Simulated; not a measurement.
**Single-point calculation of TaO₃ (part 1 of 2)**

System: TaO₃ (slab, 4 atoms in the cell).
Method: DFT PBE+D3(BJ), scalar-relativistic, plane waves, PAW, PAW set soft_1, spin-polarised.

Figures and captions count atoms from 1; the log counts them from 0 in places.

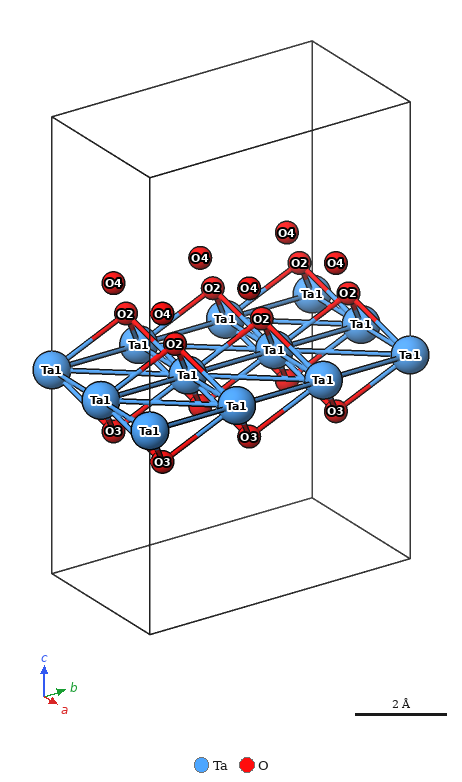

**Figure 1.** The structure as given in the input (ball-and-stick view of the 2 × 3 repeat of the cell, with the vacuum cut short, seen slightly off an axis; atoms are numbered from 1 in the order of the input). An atom can appear more than once, as a periodic image.

Key numbers:

```json
{"quantity": "outcome", "value": "converged"}
{"quantity": "electrons treated", "value": "31"}
{"quantity": "free energy", "value": "−11631.3092 eV"}
{"quantity": "work function, top face", "value": "7.49 eV"}
{"quantity": "work function, bottom face", "value": "5.13 eV"}
{"quantity": "Fermi energy", "value": "−1.194 eV"}
{"quantity": "gap on the k-point mesh", "value": "none (metallic)"}
{"quantity": "net moment of the cell", "value": "1.89 μB"}
{"quantity": "integrated absolute moment", "value": "1.95 μB"}
{"quantity": "work function (upper face)", "value": "7.49 eV"}
{"quantity": "largest force (length of the vector)", "value": "3.196 eV/Å"}
{"quantity": "hardware", "value": "1 thread of Arm Neoverse V1, 24 GiB of memory available, shared host"}
{"quantity": "wall time", "value": "18 s"}
{"quantity": "peak memory", "value": "0.39 GiB"}
```

Notes:

Warnings of the run: the state was not tested for a lower one; the exchange-correlation potential is rough where the density is thin. Spin–orbit coupling is left out, which matters for Ta.

Input file:
```yaml
crystal:
  lattice:
    - [3.0283507987, 0.0, 0.0]
    - [-1.5141753994, 2.6226287233, 0.0]
    - [0.0, 0.0, 19.2525760668]
  atoms:
    - { symbol: Ta, position: [0.0, 0.0, 0.266265045] }
    - { symbol: O, position: [0.3333333333, 0.6666666667, 0.3247656856] }
    - { symbol: O, position: [0.6666666667, 0.3333333333, 0.2077644044] }
    - { symbol: O, position: [0.6666666667, 0.3333333333, 0.3824203079], spin: 2.0 }
basis:
  ecutwfc: 420
kpoints:
  mp_grid: { grid: [9, 9, 1] }
hamiltonian:
  xc: pbe
  pseudopotentials: { kind: paw, paw: { folder: soft_1 } }
  dispersion: d3bj
scf:
  occupations: { method: gaussian, width: 0.1 }
output:
  forces: true
  eigenvalues: true
  populations: true
  write_density: true
  write_potential: true
  elf: true
  volumetric_format: npy
magnetization:
  spin_polarized: true
efield:
  axis: 3
  dipole_correction: true
  ramp_width: 0.04
```

Run as:
```bash
dft run input.yaml --threads 1 --pin off --max-ram 3072MiB --backend cpu --events-out ev --progress --plain --runs-dir out
```

What the program printed:
```
Engine: dft, aarch64-unknown-linux-gnu
Pseudopotentials: kind: paw
Pseudopotential: Ta, paw, valence charge 13, recommended cutoff 420 eV (normal), [file]
Pseudopotential: O, paw, valence charge 6, recommended cutoff 420 eV (normal), [file]
Functional definition: PBE
  parameter kappa = 0.804
  parameter beta = 0.06672455060314922
  exchange = pbe_x(kappa = kappa, mu = beta*pi^2/3)
  correlation = pbe_c(beta = beta)
Crystal: 4 atoms, lattice volume = 152.909 Å³
Basis set: ecut = 420 eV, 2957 PW (Γ), exchange–correlation on 48×48×270 points (8 copies of the dense FFT grid, shifted against one another)
Bands: 21, of which v1, the nominal top of the filled ones, is band 16 counted from 1 (15 counted from 0)
Symmetry: 6 space group operations
k-points: 12 of 81 (time reversal used)
Non-local potential: Ta, projectors of the file, l = 0: 3, l = 1: 2, l = 2: 2, l = 3: 1
Non-local potential: O, projectors of the file, l = 0: 2, l = 1: 2, l = 2: 1
PAW form: soft (Blöchl's): semilocal exchange-correlation on the pseudo side does not see the compensation charge
PAW one-centre angular grid: Ta, 590 points (default); XC on 64 Gauss nodes
PAW one-centre angular grid: O, 110 points (default); XC on 64 Gauss nodes
Initial density: superposition of atomic densities (neutral atoms: chi_scale 0, normalization atom)
Starting moments: Σ|m| = 2 μB on 1 of 4 sites
Initial wavefunctions: pseudopotential atomic-orbital guess
Functional: x = pbe(κ = 0.804, μ = 0.2195149727645171), c = pbe(β = 0.06672455060314922)
SCF iter   1: F=—  HF=-11634.333895 eV  |F-HF|=—  |Δ(HF+E_count)|=         —  Δρ=5.16e-2 (↑4.78e-2 ↓5.16e-2)  dr2=1.89e1  dr2_m=1.93e-1  M=1.356 μB ∫|m|=1.451 μB  β_m=0.93  ethr=3.10e-3  p=0.000 e·Å  D=1.05e-6 V/Å  ΔV_dip=-0.00 eV  dr2_dipole=6.97e-1  V_vac-E_F(+/−)=6.25/6.25 eV  ⟨swp⟩=7.8  Hψ=2806  notcnv=0
Mixer restart at iter 1: flushing history
efield: sawtooth ramp at fractional position 0.7751 (placed from the atoms, in the widest stretch of the axis that holds none; the zero of the levels goes with the place), width 0.0400; the density the first Hamiltonian is built on has a dipole p = 0.000 e·Å; the dipole correction subtracts the counter field D = 1.05e-6 V/Å, which shifts the + side's vacuum level by -0.00 eV against the − side's; the planar-averaged density in the ramp window peaks in size at 1.6e-6 e/Å³
preconditioner: auto → LDOS  [metal: Δε(μ)=0.080 eV  Ē_g=13.004 eV  σ=0.100 eV  W_gap=0.37  n_scr=12 (ndim 8)  ℏωp=14.4 eV  f_vac=0.680  D(μ)=3.44/eV (n_scr^D=12)]
spin=Collinear: LDOS preconditioning applied to the charge; magnetization (m = ρ↑ − ρ↓) channel mixes plain (no charge-response kernel on spin).
SCF iter   2: F=—  HF=-11632.757986 eV  |F-HF|=—  |Δ(HF+E_count)|=    1.58e0  Δρ=3.43e-2 (↑3.43e-2 ↓3.38e-2)  dr2=1.08e1  dr2_m=1.04e-2  M=1.448 μB ∫|m|=1.505 μB  β_m=0.54  ethr=3.10e-3  p=-0.039 e·Å  D=-4.65e-2 V/Å  ΔV_dip=0.89 eV  dr2_dipole=5.51e-1  V_vac-E_F(+/−)=6.43/5.54 eV  ⟨swp⟩=2.1  Hψ=1068  notcnv=0  defer=14
density mixer auto → msr1: a metal under ldos (density of states about μ 1.71 of a free-electron gas's, 12 screened modes)
SCF iter   3: F=—  HF=-11631.182902 eV  |F-HF|=—  |Δ(HF+E_count)|=    1.58e0  Δρ=1.76e-2 (↑1.50e-2 ↓1.76e-2)  dr2=4.80e-1  dr2_m=2.46e-1  M=1.788 μB ∫|m|=1.844 μB  β_m=0.77  ethr=3.10e-3  p=-0.104 e·Å  D=-1.23e-1 V/Å  ΔV_dip=2.37 eV  dr2_dipole=1.73e-2  V_vac-E_F(+/−)=7.23/4.86 eV  ⟨swp⟩=4.5  Hψ=1392  notcnv=0  defer=14
SCF iter   4: F=—  HF=-11631.322895 eV  |F-HF|=—  |Δ(HF+E_count)|=   1.40e-1  Δρ=5.34e-3 (↑5.34e-3 ↓4.11e-3)  dr2=1.00e-1  dr2_m=8.38e-3  M=1.859 μB ∫|m|=1.930 μB  β_m=0.83  ethr=1.55e-3  p=-0.114 e·Å  D=-1.35e-1 V/Å  ΔV_dip=2.60 eV  dr2_dipole=1.16e-4  V_vac-E_F(+/−)=7.60/4.99 eV  ⟨swp⟩=2.7  Hψ=987  notcnv=0  defer=11
SCF iter   5: F=—  HF=-11631.308705 eV  |F-HF|=—  |Δ(HF+E_count)|=         —  Δρ=1.07e-3 (↑1.02e-3 ↓1.07e-3)  dr2=6.11e-3  dr2_m=5.45e-4  M=1.895 μB ∫|m|=1.967 μB  β_m=0.83  ethr=3.24e-4  p=-0.108 e·Å  D=-1.28e-1 V/Å  ΔV_dip=2.47 eV  dr2_dipole=7.25e-4  V_vac-E_F(+/−)=7.61/5.14 eV  ⟨swp⟩=2.4  Hψ=874  notcnv=0  defer=11
SCF iter   6: F=—  HF=-11631.309165 eV  |F-HF|=—  |Δ(HF+E_count)|=   4.60e-4  Δρ=4.45e-4 (↑4.45e-4 ↓3.68e-4)  dr2=2.45e-3  dr2_m=5.57e-5  M=1.896 μB ∫|m|=1.963 μB  β_m=0.86  ethr=1.97e-5  p=-0.106 e·Å  D=-1.26e-1 V/Å  ΔV_dip=2.42 eV  dr2_dipole=5.04e-4  V_vac-E_F(+/−)=7.54/5.11 eV  ⟨swp⟩=2.2  Hψ=825  notcnv=0  defer=10
SCF iter   7: F=—  HF=-11631.309153 eV  |F-HF|=—  |Δ(HF+E_count)|=   1.22e-5  Δρ=2.56e-4 (↑1.96e-4 ↓2.56e-4)  dr2=6.42e-4  dr2_m=1.57e-5  M=1.894 μB ∫|m|=1.958 μB  β_m=0.84  ethr=7.91e-6  p=-0.105 e·Å  D=-1.24e-1 V/Å  ΔV_dip=2.39 eV  dr2_dipole=1.11e-4  V_vac-E_F(+/−)=7.51/5.12 eV  ⟨swp⟩=1.9  Hψ=691  notcnv=0  defer=10
SCF iter   8: F=—  HF=-11631.309147 eV  |F-HF|=—  |Δ(HF+E_count)|=   6.38e-6  Δρ=1.18e-4 (↑7.45e-5 ↓1.18e-4)  dr2=1.07e-4  dr2_m=2.64e-6  M=1.892 μB ∫|m|=1.955 μB  β_m=0.92  ethr=2.07e-6  p=-0.104 e·Å  D=-1.23e-1 V/Å  ΔV_dip=2.37 eV  dr2_dipole=1.48e-5  V_vac-E_F(+/−)=7.50/5.12 eV  ⟨swp⟩=2.5  Hψ=740  notcnv=0  defer=10
SCF iter   9: F=—  HF=-11631.309151 eV  |F-HF|=—  |Δ(HF+E_count)|=   4.76e-6  Δρ=3.43e-5 (↑2.67e-5 ↓3.43e-5)  dr2=5.04e-6  dr2_m=2.85e-7  M=1.890 μB ∫|m|=1.954 μB  β_m=0.93  ethr=3.46e-7  p=-0.104 e·Å  D=-1.23e-1 V/Å  ΔV_dip=2.36 eV  dr2_dipole=3.90e-7  V_vac-E_F(+/−)=7.49/5.13 eV  ⟨swp⟩=2.2  Hψ=713  notcnv=0  defer=10
SCF iter  10: F=—  HF=-11631.309154 eV  |F-HF|=—  |Δ(HF+E_count)|=   2.29e-6  Δρ=1.13e-5 (↑9.32e-6 ↓1.13e-5)  dr2=2.29e-7  dr2_m=8.10e-8  M=1.890 μB ∫|m|=1.954 μB  β_m=0.97  ethr=1.63e-8  p=-0.104 e·Å  D=-1.23e-1 V/Å  ΔV_dip=2.36 eV  dr2_dipole=1.09e-8  V_vac-E_F(+/−)=7.49/5.13 eV  ⟨swp⟩=3.4  Hψ=1119  notcnv=0  defer=10
SCF iter  11: F=—  HF=-11631.309154 eV  |F-HF|=—  |Δ(HF+E_count)|=   2.15e-7  Δρ=4.96e-6 (↑4.96e-6 ↓4.49e-6)  dr2=1.40e-7  dr2_m=8.72e-9  M=1.890 μB ∫|m|=1.954 μB  β_m=0.93  ethr=7.40e-10  p=-0.104 e·Å  D=-1.23e-1 V/Å  ΔV_dip=2.36 eV  dr2_dipole=1.07e-8  V_vac-E_F(+/−)=7.49/5.13 eV  ⟨swp⟩=2.8  Hψ=976  notcnv=0  defer=10
iter 12 met the thresholds in force, and the SCF goes on: an eigenvalue changes by 2.59 meV, over its tolerance of 0.50 meV (output.eigenvalues, Limitations)
SCF iter  12: F=-11631.309154 eV  HF=-11631.309154 eV  |F-HF|=6.42e-9  |Δ(HF+E_count)|=   6.26e-8  Δρ=2.27e-6 (↑2.27e-6 ↓2.07e-6)  dr2=1.84e-8  dr2_m=2.32e-9  M=1.890 μB ∫|m|=1.954 μB  β_m=0.91  ethr=3.23e-10  p=-0.104 e·Å  D=-1.23e-1 V/Å  ΔV_dip=2.36 eV  dr2_dipole=1.13e-9  V_vac-E_F(+/−)=7.49/5.13 eV  ⟨swp⟩=16.0  Hψ=4460  notcnv=0
SCF iter  13: F=-11631.309154 eV  HF=-11631.309154 eV  |F-HF|=1.13e-9  |Δ(HF+E_count)|=   2.19e-8  Δρ=8.18e-7 (↑7.74e-7 ↓8.18e-7)  dr2=6.17e-10  dr2_m=7.36e-10  M=1.890 μB ∫|m|=1.954 μB  ethr=5.95e-11  p=-0.104 e·Å  D=-1.23e-1 V/Å  ΔV_dip=2.36 eV  dr2_dipole=6.38e-11  V_vac-E_F(+/−)=7.49/5.13 eV  ⟨swp⟩=8.1  Hψ=3545  notcnv=0
SCF 1 converged in 13 iterations: F = -11631.309154 eV  dr2 = 6.17e-10
  greatest PAW one-centre occupation: 0.999 electrons in one spin orbital (limit 2), on the Ta atom at site 0 (counted from 0), in its partial waves of l = 0
```

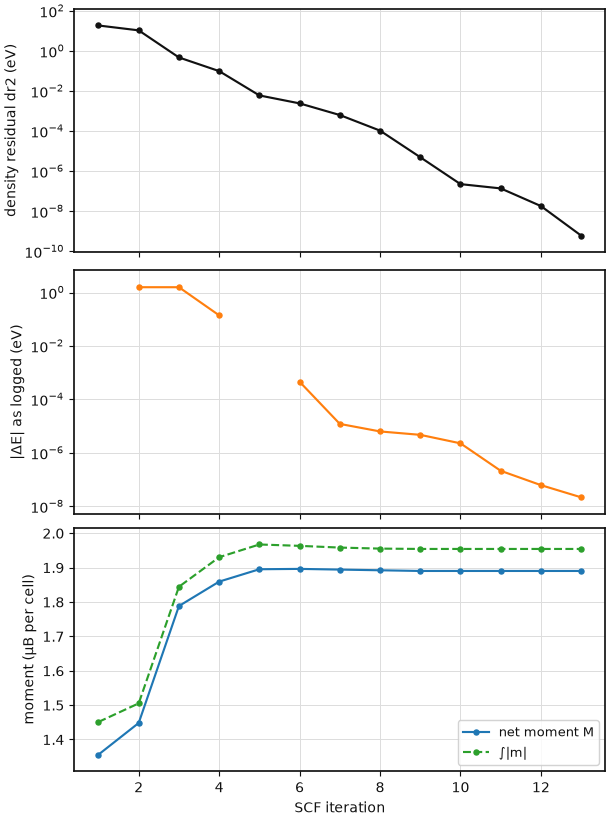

**Figure 2.** Convergence of the self-consistent field: density residual dr2, size of the energy change and magnetic moment against the SCF iteration. The residual falls at every step. The net moment goes from 1.4 to 1.9 μB per cell.
